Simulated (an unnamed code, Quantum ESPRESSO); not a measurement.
## TiTe2 in the CdI2 structure: does it carry moments?

Aim: find out whether TiTe2 in the CdI2 structure keeps magnetic moments.

Program: Quantum ESPRESSO 7.5. Level of theory: PBE with U = 2.4 eV on Ti d, ortho-atomic projectors; plane waves, U on orthogonalised atomic orbitals unless named otherwise, collinear spin, no spin–orbit coupling. Results are calculated unless marked as measured.

### Step 1. Set-up

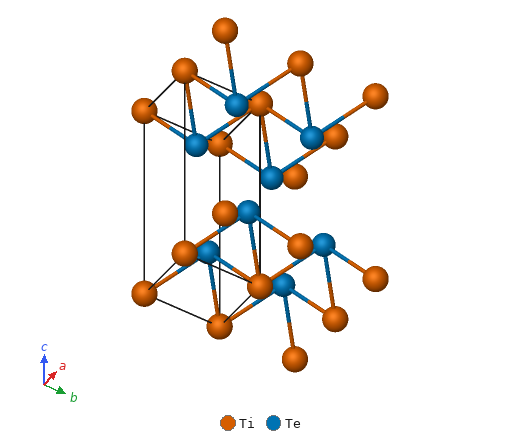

Start, viewed from a free direction; titanium orange, tellurium blue. 2×2×1 cells are drawn. Bonds to atoms that aren't drawn are left out. Some periodic images of atoms are drawn too.

This cell was built for the study (CdI2 prototype, lattice guessed from radii), not taken from an experiment; the compound need not form in this structure.

The cell was relaxed beforehand in the unnamed code under PBEsol with U = 3.15 eV on Ti d, ortho-atomic projectors, D3(BJ) dispersion, from parallel moments.

### Step 2. Probe run

One run in the crystal's own cell, under PBE with U = 2.4 eV on Ti d, ortho-atomic projectors, Quantum ESPRESSO with GBRV potentials, shows which elements keep a moment. Transition or f elements with 0.3 μB or more enter the spin model; moments induced on other atoms do not.

File pw.in:

```
&control
  calculation = 'scf'
  prefix = 'pw'
  outdir = './tmp/'
  pseudo_dir = './pseudo/'
  verbosity = 'low'
/
&system
  ibrav = 0
  nat = 3
  ntyp = 2
  ecutwfc = 45
  ecutrho = 360
  nbnd = 21
  occupations = 'smearing'
  smearing = 'fd'
  degauss = 0.00367493
  nspin = 2
  starting_magnetization(1) = 0.0833
/
&electrons
  conv_thr = 7.5e-09
  electron_maxstep = 120
  mixing_beta = 0.3
  mixing_mode = 'plain'
/
ATOMIC_SPECIES
  Ti 47.8670 Ti.upf
  Te 127.6000 Te.upf
CELL_PARAMETERS angstrom
  3.71948629 0.00000000 0.00000000
  -1.85974315 3.22116962 0.00000000
  0.00000000 0.00000000 6.22099137
ATOMIC_POSITIONS crystal
  Ti 0.00000000 0.00000000 0.00000000
  Te 0.33333333 0.66666667 0.27352170
  Te 0.66666667 0.33333333 0.72647830
K_POINTS automatic
  7 7 4 0 0 0
HUBBARD {ortho-atomic}
U Ti-3d 2.4
```

The run is started by

```sh
> OMP_NUM_THREADS=1 mpirun -n 4 pw.x -nk 4 -in pw.in > pw.out
```

What it wrote:

```text
Program PWSCF v.7.5 starts
[...]
unit-cell volume          =     502.9824 (a.u.)^3
     number of atoms/cell      =            3
[...]
number of electrons       =        24.00
     number of Kohn-Sham states=           21
     kinetic-energy cutoff     =      45.0000  Ry
     charge density cutoff     =     360.0000  Ry
     scf convergence threshold =      7.5E-09
[...]
Exchange-correlation= SLA  PW   PBE  PBE
[...]
Hubbard projectors: ortho-atomic
     Hubbard parameters of DFT+U (Dudarev formulation) in eV:
[...]
atomic species   magnetization
[...]
12 Sym. Ops., with inversion, found
[...]
number of k points=    28  Fermi-Dirac smearing, width (Ry)=  0.0037
[...]
Number of occupied Hubbard levels =    1.0000
     Atomic wfc used for Hubbard projectors are orthogonalized
[...]
iteration #  1     ecut=    45.00 Ry     beta= 0.30
[...]
Number of occupied Hubbard levels =    2.7615
[...]
total energy              =    -172.14852957 Ry
     estimated scf accuracy    <       0.42181107 Ry
     total magnetization       =     0.45 Bohr mag/cell
     absolute magnetization    =     0.87 Bohr mag/cell
     iteration #  2     ecut=    45.00 Ry     beta= 0.30
[...]
total energy              =    -172.19564287 Ry
     estimated scf accuracy    <       0.29135828 Ry
     total magnetization       =     0.16 Bohr mag/cell
     absolute magnetization    =     0.49 Bohr mag/cell
     iteration #  3     ecut=    45.00 Ry     beta= 0.30
[...]
total energy              =    -172.23118693 Ry
     estimated scf accuracy    <       0.04298536 Ry
     total magnetization       =     0.33 Bohr mag/cell
     absolute magnetization    =     0.73 Bohr mag/cell
[...]
total energy              =    -172.23968200 Ry
[...]
iteration # 27     ecut=    45.00 Ry     beta= 0.30
[...]
total energy              =    -172.23968389 Ry
     estimated scf accuracy    <       0.00000003 Ry
     total magnetization       =     0.01 Bohr mag/cell
     absolute magnetization    =     0.02 Bohr mag/cell
     iteration # 28     ecut=    45.00 Ry     beta= 0.30
[...]
Magnetic moment per site  (integrated on atomic sphere of radius R)
     atom   1 (R=0.304)  charge= 10.1759  magn=  0.0082
     atom   2 (R=0.304)  charge=  3.3065  magn= -0.0011
     atom   3 (R=0.304)  charge=  3.3065  magn= -0.0011
     End of self-consistent calculation
     =================== HUBBARD OCCUPATIONS ===================
     ------------------------ ATOM    1 ------------------------
     Tr[ns(  1)] (up, down, total) =   1.21572  1.20536  2.42107
     Atomic magnetic moment for atom   1 =   0.01036
     SPIN  1
     eigenvalues:
       0.146  0.167  0.167  0.368  0.368
     eigenvectors (columns):
       1.000  0.000 -0.000  0.000 -0.000
       0.000 -0.437 -0.161  0.124  0.876
[...]
occupation matrix ns (before diag.):
[...]
SPIN  2
     eigenvalues:
[...]
eigenvectors (columns):
[...]
occupation matrix ns (before diag.):
[...]
Number of occupied Hubbard levels =    2.4211
 ------ SPIN UP ------------
          k = 0.0000 0.0000 0.0000 (  2575 PWs)   bands (ev):
   -48.9263 -25.1705 -25.1705 -25.1208  -3.7902  -1.8831   3.3638   7.3301
     7.3301   9.7165   9.7165   9.7642  10.0809  10.2590  10.2590  12.0502
[...]
k = 0.0000 0.0000 0.1495 (  2587 PWs)   bands (ev):
   -48.9263 -25.1705 -25.1705 -25.1208  -3.5910  -2.2922   4.1618   7.3779
[...]
k = 0.0000 0.0000-0.2989 (  2510 PWs)   bands (ev):
[...]
k = 0.0000 0.1650 0.0000 (  2581 PWs)   bands (ev):
[...]
k = 0.0000 0.1650-0.2989 (  2568 PWs)   bands (ev):
[...]
k = 0.0000 0.3299-0.2989 (  2562 PWs)   bands (ev):
[...]
k =-0.1429 0.4124-0.1495 (  2562 PWs)   bands (ev):
[...]
------ SPIN DOWN ----------
[...]
k = 0.2857 0.4949 0.0000 (  2542 PWs)   bands (ev):
[...]
k = 0.2857 0.4949 0.1495 (  2551 PWs)   bands (ev):
[...]
k = 0.0000 0.3299-0.1495 (  2577 PWs)   bands (ev):
[...]
k = 0.0000 0.4949-0.1495 (  2561 PWs)   bands (ev):
[...]
12.3321  13.5132  14.4801  15.4524  16.6142
          k =-0.1429 0.4124-0.1495 (  2562 PWs)   bands (ev):
   -48.9144 -25.2014 -25.1766 -25.1010  -2.1792  -1.5543   4.5479   5.1173
     6.1595   6.8610   6.9190   7.5290  10.1046  10.4130  10.8317  11.4370
    12.5451  14.2364  15.6280  15.9343  16.7411
     the Fermi energy is     9.2765 ev
!    total energy              =    -172.23968414 Ry
     estimated scf accuracy    <          4.8E-09 Ry
     smearing contrib. (-TS)   =      -0.00065801 Ry
     internal energy E=F+TS    =    -172.23902613 Ry
     The total energy is F=E-TS. E is the sum of the following terms:
     one-electron contribution =     -72.65062514 Ry
     hartree contribution      =      44.92674417 Ry
     xc contribution           =     -47.05660927 Ry
     ewald contribution        =     -97.61110225 Ry
     Hubbard energy            =       0.15256636 Ry
     total magnetization       =     0.01 Bohr mag/cell
     absolute magnetization    =     0.01 Bohr mag/cell
     convergence has been achieved in  28 iterations
=------------------------------------------------------------------------------=
   JOB DONE.
=------------------------------------------------------------------------------=
```

It took 33 s on 4 MPI ranks of Arm Neoverse V2, shared host; peak memory 0.64 GiB; 2.2 min of CPU time.

No atom keeps a moment above 0.05 μB.

The run ends non-magnetic; no element reaches 0.3 μB.

### Step 3. Parallel start

The parallel start is run again with a narrower occupation width, which is kinder to small moments.

pw.in, as its differences from that of step 2:

```diff
@@ -16,3 +16,3 @@
   smearing = 'fd'
-  degauss = 0.00367493
+  degauss = 0.00293995
   nspin = 2
```

What it wrote:

```text
[banner, memory and clock lines left out]
Program PWSCF v.7.5 starts
[...]
unit-cell volume          =     502.9824 (a.u.)^3
     number of atoms/cell      =            3
[...]
number of electrons       =        24.00
     number of Kohn-Sham states=           21
     kinetic-energy cutoff     =      45.0000  Ry
     charge density cutoff     =     360.0000  Ry
     scf convergence threshold =      7.5E-09
[...]
Exchange-correlation= SLA  PW   PBE  PBE
[...]
Hubbard projectors: ortho-atomic
     Hubbard parameters of DFT+U (Dudarev formulation) in eV:
[...]
atomic species   magnetization
[...]
12 Sym. Ops., with inversion, found
[...]
number of k points=    28  Fermi-Dirac smearing, width (Ry)=  0.0029
[...]
Number of occupied Hubbard levels =    1.0000
     Atomic wfc used for Hubbard projectors are orthogonalized
[...]
iteration #  1     ecut=    45.00 Ry     beta= 0.30
[...]
Number of occupied Hubbard levels =    2.7624
[...]
total energy              =    -172.14817934 Ry
     estimated scf accuracy    <       0.42215454 Ry
     total magnetization       =     0.46 Bohr mag/cell
     absolute magnetization    =     0.87 Bohr mag/cell
     iteration #  2     ecut=    45.00 Ry     beta= 0.30
[...]
total energy              =    -172.19544537 Ry
     estimated scf accuracy    <       0.29227317 Ry
     total magnetization       =     0.16 Bohr mag/cell
     absolute magnetization    =     0.49 Bohr mag/cell
     iteration #  3     ecut=    45.00 Ry     beta= 0.30
[...]
total energy              =    -172.23115734 Ry
     estimated scf accuracy    <       0.04257125 Ry
     total magnetization       =     0.33 Bohr mag/cell
     absolute magnetization    =     0.73 Bohr mag/cell
[...]
total energy              =    -172.23956474 Ry
[...]
iteration # 38     ecut=    45.00 Ry     beta= 0.30
[...]
total energy              =    -172.23956556 Ry
     estimated scf accuracy    <       0.00000003 Ry
     total magnetization       =     0.01 Bohr mag/cell
     absolute magnetization    =     0.01 Bohr mag/cell
     iteration # 39     ecut=    45.00 Ry     beta= 0.30
[...]
Magnetic moment per site  (integrated on atomic sphere of radius R)
     atom   1 (R=0.304)  charge= 10.1758  magn=  0.0037
     atom   2 (R=0.304)  charge=  3.3066  magn= -0.0005
     atom   3 (R=0.304)  charge=  3.3066  magn= -0.0005
     End of self-consistent calculation
     =================== HUBBARD OCCUPATIONS ===================
     ------------------------ ATOM    1 ------------------------
     Tr[ns(  1)] (up, down, total) =   1.21275  1.20811  2.42085
     Atomic magnetic moment for atom   1 =   0.00464
     SPIN  1
     eigenvalues:
       0.145  0.166  0.166  0.368  0.368
     eigenvectors (columns):
       1.000  0.000 -0.000  0.000 -0.000
[... cut ...]
    12.1080  15.0601  16.4012  16.5413  17.5964
          k = 0.0000 0.1650 0.1495 (  2576 PWs)   bands (ev):
   -48.9240 -25.1782 -25.1711 -25.1169  -3.3613  -2.1297   4.3378   6.8517
     7.2918   7.7235   8.6257   9.1545   9.8274  10.7252  10.9948  11.6901
[...]
k = 0.0000 0.1650-0.2989 (  2568 PWs)   bands (ev):
   -48.9240 -25.1782 -25.1711 -25.1169  -2.8850  -2.7670   5.7248   6.0732
[...]
k = 0.0000 0.3299 0.0000 (  2575 PWs)   bands (ev):
[...]
k = 0.0000 0.3299 0.1495 (  2577 PWs)   bands (ev):
[...]
k = 0.0000 0.3299-0.2989 (  2562 PWs)   bands (ev):
[...]
k = 0.0000 0.4949-0.2989 (  2560 PWs)   bands (ev):
[...]
k =-0.1429 0.4124-0.1495 (  2562 PWs)   bands (ev):
[...]
------ SPIN DOWN ----------
[...]
k = 0.2857 0.4949 0.0000 (  2542 PWs)   bands (ev):
[...]
k = 0.2857 0.4949 0.1495 (  2551 PWs)   bands (ev):
[...]
k = 0.0000 0.3299-0.1495 (  2577 PWs)   bands (ev):
[...]
k = 0.0000 0.4949-0.1495 (  2561 PWs)   bands (ev):
[...]
12.3304  13.5121  14.4797  15.4518  16.6135
          k =-0.1429 0.4124-0.1495 (  2562 PWs)   bands (ev):
   -48.9177 -25.2043 -25.1795 -25.1049  -2.1787  -1.5538   4.5479   5.1170
     6.1593   6.8604   6.9181   7.5281  10.1005  10.4095  10.8278  11.4341
    12.5432  14.2359  15.6274  15.9337  16.7406
     the Fermi energy is     9.2786 ev
!    total energy              =    -172.23956583 Ry
     estimated scf accuracy    <          5.7E-10 Ry
     smearing contrib. (-TS)   =      -0.00042029 Ry
     internal energy E=F+TS    =    -172.23914554 Ry
     The total energy is F=E-TS. E is the sum of the following terms:
     one-electron contribution =     -72.65014558 Ry
     hartree contribution      =      44.92614029 Ry
     xc contribution           =     -47.05657919 Ry
     ewald contribution        =     -97.61110225 Ry
     Hubbard energy            =       0.15254119 Ry
     total magnetization       =     0.00 Bohr mag/cell
     absolute magnetization    =     0.01 Bohr mag/cell
     convergence has been achieved in  39 iterations
```

Run time: 44 s. Hardware: 4 MPI ranks; peak memory 0.61 GiB.

No atom keeps a moment above 0.05 μB.

The run ends non-magnetic.

### Step 4. What came out

```yaml
start_parallel: non-magnetic
```

What this shows: TiTe2 in the CdI2 structure keeps no moment at this level from any start that finished. The cell was built from a prototype and relaxed; a distortion that needs a larger cell, or another structure that the compound may prefer, is not captured.

[Logs and program files are shortened in this print: banners, set-up blocks, solver, clock and traceback lines can be left out without a mark of their own.]

[Logs are printed without paths, hosts, clocks, repeated set-up lines and the standing remarks that a program may print on its own settings, such as how far it seeks lower states.]

[Hosts, paths, dates, database ids (printed as entryN), source tags and the programs' standing remarks are cut or masked in the printed files.]

[Where a cell is said to come from a database of computed structures, the database is the Materials Project.]
